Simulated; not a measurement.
# Calculations on C$_{2}$HF$_{3}$O$_{2}$ and related structures

## 1. Relaxation

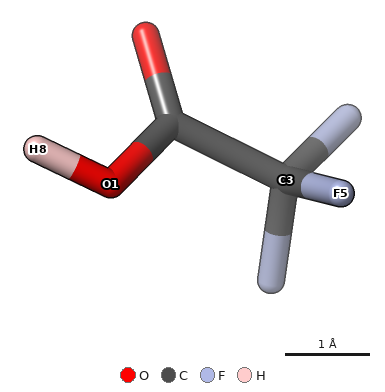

Starting structure of C₂HF₃O₂. The picture is a stick view, seen at a tilt.

It is one of the separated products of a reaction.

These are results of RKS PBE0-D4/def2-TZVP, not measurements.

Input
```yaml
crystal:
  periodic: [false, false, false]
  atoms:
    - {symbol: O, position_ang: [0.203422, 1.783690, -0.543248]}
    - {symbol: C, position_ang: [-0.760814, 1.891352, 0.347501]}
    - {symbol: C, position_ang: [-1.575766, 3.178948, 0.088127]}
    - {symbol: F, position_ang: [-2.131015, 3.140687, -1.123931]}
    - {symbol: F, position_ang: [-0.787556, 4.252470, 0.152047]}
    - {symbol: F, position_ang: [-2.536583, 3.309000, 0.986289]}
    - {symbol: O, position_ang: [-1.014336, 1.139665, 1.240071]}
    - {symbol: H, position_ang: [0.704287, 0.951283, -0.391392]}
basis:
  gaussian: {orbitals: def2-TZVP}
hamiltonian: {xc: pbe0, dispersion: d4}
relax: {f_tol: 0.005, max_steps: 200}
```

> What does the optimiser find from here?

After 5 geometry steps the energy has fallen by 1.17 kJ/mol. Largest force component: 0.64 eV/Å at the start, 0.00082 eV/Å at the end. The atom that moves furthest after the best rigid fit is H8 (0.031 Å). By element the largest moves are H 0.031 Å, O 0.018 Å, F 0.005 Å, C 0.005 Å. Near-neighbour distances that change, for instance: O1–H8 0.983 → 0.968 Å, O1–C2 1.317 → 1.327 Å. Bond angles that change, for instance: C2–O1–H8 109.7° → 107.7°. The run took about 4 s of wall time on a shared GPU.

History of the run:

| step | E − E(0), kJ/mol | largest force component, eV/Å |
| --- | --- | --- |
| 0 | 0.00 | 0.6418 |
| 1 | -0.89 | 0.2839 |
| 2 | -1.14 | 0.0534 |
| 3 | -1.17 | 0.0269 |
| 4 | -1.17 | 0.0211 |
| 5 | -1.17 | 0.0008 |

The structure at the end:

```xyz
8

O     0.2025    1.7783   -0.5573
C    -0.7645    1.8924    0.3450
C    -1.5771    3.1809    0.0870
F    -2.1300    3.1429   -1.1247
F    -0.7842    4.2495    0.1536
F    -2.5349    3.3066    0.9865
O    -0.9988    1.1336    1.2323
H     0.6887    0.9628   -0.3671
```

## 2. Relaxation

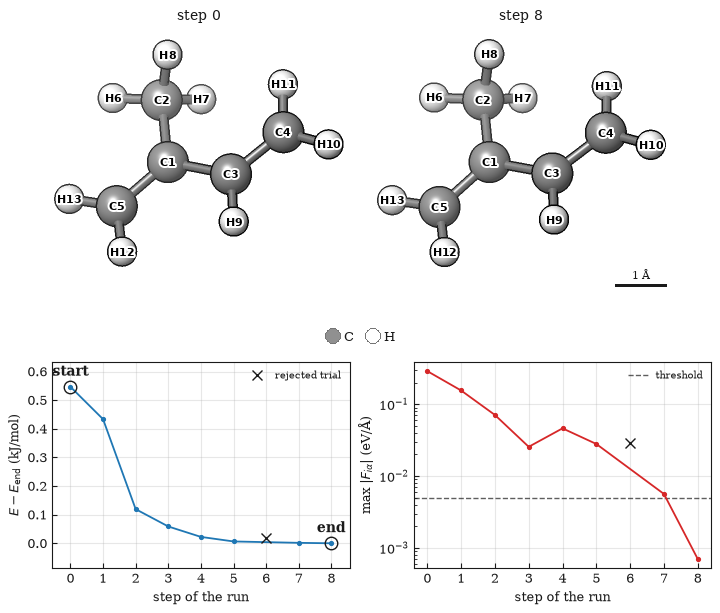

First and last geometry of a relaxation of C₅H₈, with the history of the run. Style: ball-and-stick. Shown from a free direction.

It is one of the separated products of a reaction.

The calculation used an electronic-structure code, RKS PBE0-D4/def2-TZVP. Settings: force threshold 0.005 eV/Å; at most 200 steps.

Did the run converge, and what did it change?

It converged. The energy falls by 0.55 kJ/mol in 7 accepted moves (8 points after the start). The largest force component goes from 0.29 to 0.0007 eV/Å. The line search rejected the trial step at point 6 of the run, counted from 0. The largest moves after the best rigid fit, 0.080 Å, are those of H9 and H11. By element the largest moves are H 0.080 Å, C 0.033 Å. Near-neighbour distances that change, for instance: C1–C5 1.342 → 1.336 Å. The run took about 5 s of wall time on a shared GPU.

## 3. Reaction

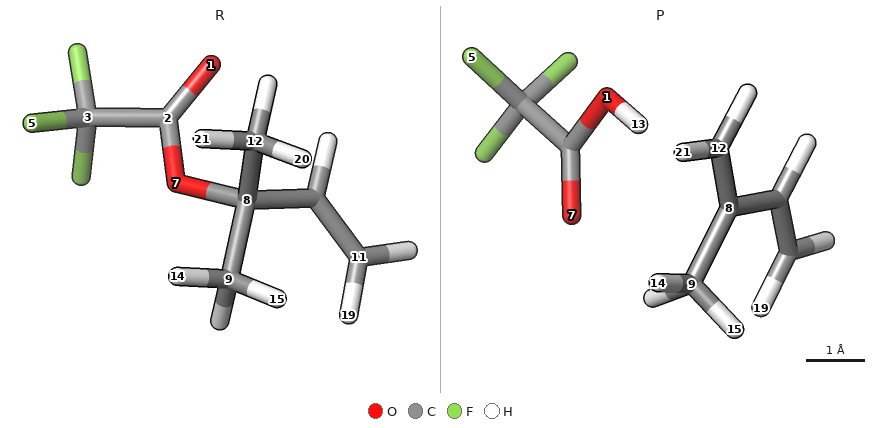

Reactant (R) and product (P) of one elementary step of C7H9F3O2. The picture is a stick view, seen from a free direction.

Stationary points at PBE0-D4/def2-TZVP, single-point energies with CCSD(T)/CBS (def2-TZVPP where no basis is named). The energies are electronic, without zero-point or thermal terms, and both ends are the minima reached downhill from the saddle, with any fragments still in contact. CCSD(T)/CBS stands for a frozen-core estimate: MP2 correlation extrapolated from def2-TZVPP and def2-QZVPP, CCSD(T) minus MP2 from the smaller set.

R:
```xyz
21

O    -0.4256    1.6360   -1.6162
C    -0.5513    1.6649   -0.4282
C    -1.1788    2.8782    0.3023
F    -1.5462    3.8027   -0.5683
F    -0.2989    3.4204    1.1474
F    -2.2513    2.5058    1.0017
O    -0.2173    0.7642    0.4666
C     0.4316   -0.5065    0.0824
C     0.6407   -1.1842    1.4184
C    -0.4784   -1.2563   -0.8510
C    -1.0502   -2.4218   -0.5917
C     1.7624   -0.2043   -0.5874
H     1.6248    0.2786   -1.5533
H     1.2689   -0.5565    2.0515
H     1.1397   -2.1436    1.2792
H    -0.3087   -1.3467    1.9294
H    -0.6324   -0.7815   -1.8142
H    -1.6728   -2.9079   -1.3335
H    -0.9246   -2.9395    0.3522
H     2.2998   -1.1418   -0.7405
H     2.3686    0.4402    0.0530
```

P:
```xyz
21

O     0.1821    1.7771   -0.5717
C    -0.7570    1.8934    0.3444
C    -1.5832    3.1752    0.0915
F    -2.1722    3.1195   -1.1038
F    -0.7971    4.2517    0.1194
F    -2.5188    3.3140    1.0147
O    -0.9828    1.1527    1.2534
C     1.0865   -1.2925   -0.1442
C     1.0038   -1.6018    1.3154
C    -0.0332   -1.6623   -1.0072
C    -1.1786   -2.1939   -0.5871
C     2.1518   -0.6730   -0.6755
H     0.6898    0.9482   -0.4233
H     1.9135   -1.2961    1.8320
H     0.8599   -2.6742    1.4720
H     0.1570   -1.0820    1.7702
H     0.1032   -1.4644   -2.0677
H    -1.9714   -2.4347   -1.2845
H    -1.3673   -2.3989    0.4601
H     2.2110   -0.4706   -1.7403
H     3.0028   -0.3873   -0.0681
```

Question: What is the transition state like, and how high is the barrier?

Answer: Counted by bonded pieces, R holds C₇H₉F₃O₂ and P holds C₂HF₃O₂ + C₅H₈. From R over the saddle to P, a bond forms: O1–H13 (2.46 → 1.48 → 0.98 Å). Bonds break: O7–C8 (1.48 → 2.31 → 3.49 Å), C12–H13 (1.09 → 1.21 → 2.20 Å). The saddle has one imaginary mode, 535i cm⁻¹. With CCSD(T)/CBS the barrier is 40.4 kcal/mol from R and 33.0 kcal/mol from P, and P lies 7.4 kcal/mol above R.

Saddle geometry:

```xyz
21

O     0.4271    2.0543   -1.0567
C    -0.5240    1.7972   -0.2875
C    -1.1900    3.0164    0.4045
F    -1.0926    4.1239   -0.3240
F    -0.5781    3.2435    1.5792
F    -2.4790    2.7993    0.6567
O    -0.9559    0.6800    0.0345
C     0.6536   -0.9634   -0.1162
C     0.6383   -1.0646    1.3612
C    -0.2503   -1.7524   -0.9238
C    -1.0590   -2.6911   -0.4354
C     1.7127   -0.2768   -0.7626
H     1.1957    0.7955   -0.9814
H     1.1322   -0.2027    1.8080
H     1.2135   -1.9565    1.6403
H    -0.3685   -1.1500    1.7622
H    -0.2085   -1.5731   -1.9932
H    -1.6795   -3.2881   -1.0923
H    -1.1235   -2.9020    0.6253
H     1.9605   -0.6374   -1.7598
H     2.5752   -0.0520   -0.1392
```

The saddle point in the same view, with dashed sticks for the bonds that form or break:

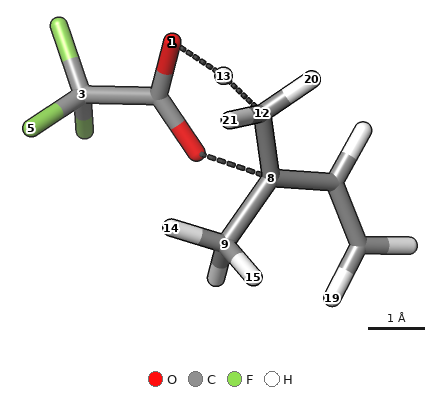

## 4. Reaction

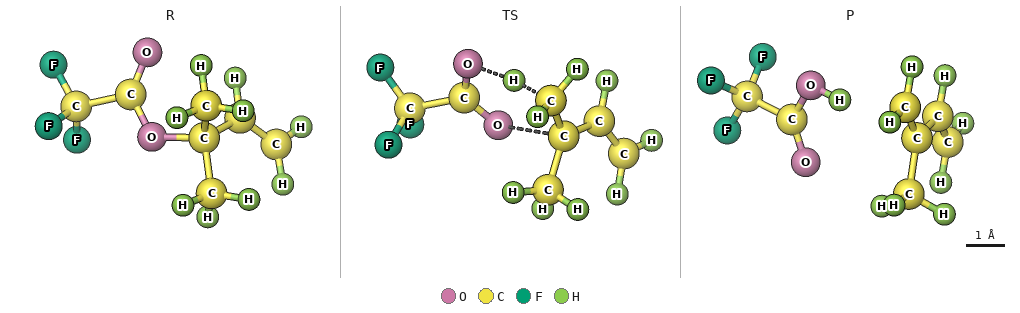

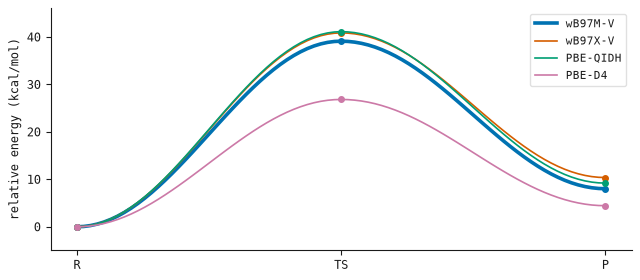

A reaction step of C7H9F3O2, with its energy diagram. Style: ball-and-stick. Shown from a free direction. Dashed sticks mark bonds that form or break.

Stationary points at PBE0-D4/def2-TZVP, single-point energies with wB97M-V, wB97X-V, PBE-QIDH, PBE-D4 (def2-TZVPP where no basis is named). The energies are electronic, without zero-point or thermal terms, and both ends are the minima reached downhill from the saddle, with any fragments still in contact.

Q: Describe the step and its energetics.

A: Counted by bonded pieces, R holds C₇H₉F₃O₂ and P holds C₂HF₃O₂ + C₅H₈. From R over the saddle to P, a bond forms: H–O (2.46 → 1.48 → 0.98 Å). Bonds break: C–O (1.48 → 2.31 → 3.49 Å), C–H (1.09 → 1.21 → 2.20 Å). The saddle has one imaginary mode, 535i cm⁻¹. With wB97M-V the barrier is 39.1 kcal/mol from R and 31.1 kcal/mol from P, and P lies 8.0 kcal/mol above R.

| level | barrier from R (kcal/mol) | barrier from P (kcal/mol) | P less R (kcal/mol) |
| --- | --- | --- | --- |
| wB97M-V | 39.1 | 31.1 | 8.0 |
| wB97X-V | 40.9 | 30.5 | 10.4 |
| PBE-QIDH | 41.1 | 31.9 | 9.2 |
| PBE-D4 | 26.8 | 22.4 | 4.4 |

Hardware for the timed runs behind this: one NVIDIA H100 GPU, with 11 threads (processor not recorded). The program was a development build.
